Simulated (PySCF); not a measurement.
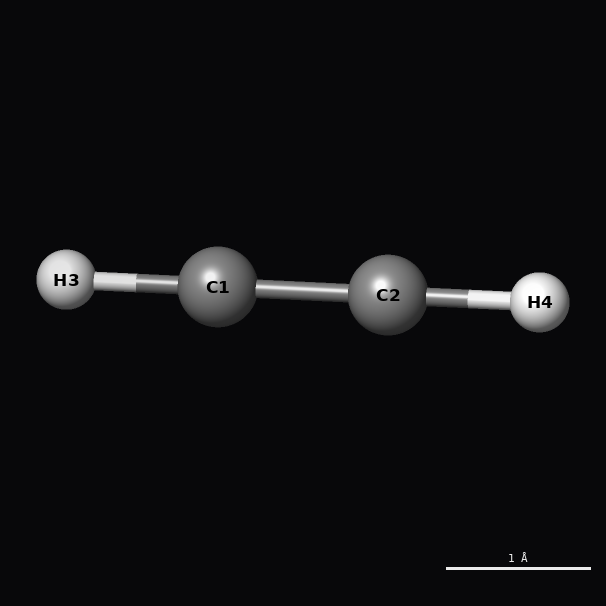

Atoms carry their numbers in the input. Computed geometry: PBE0-D4/def2-TZVP optimisation. No frequency run is at hand to confirm it as a minimum.

Give the bond lengths.

| bond | length (Å) |
| --- | --- |
| C1–C2 | 1.197 |
| C1–H3 | 1.065 |
| C2–H4 | 1.065 |

Time and hardware: the PBE0-D4/def2-TZVP relaxation behind this (4 atoms in its input) needed 9.2 s (wall time) on 4 threads of Arm Neoverse V1. The host was shared with other jobs.
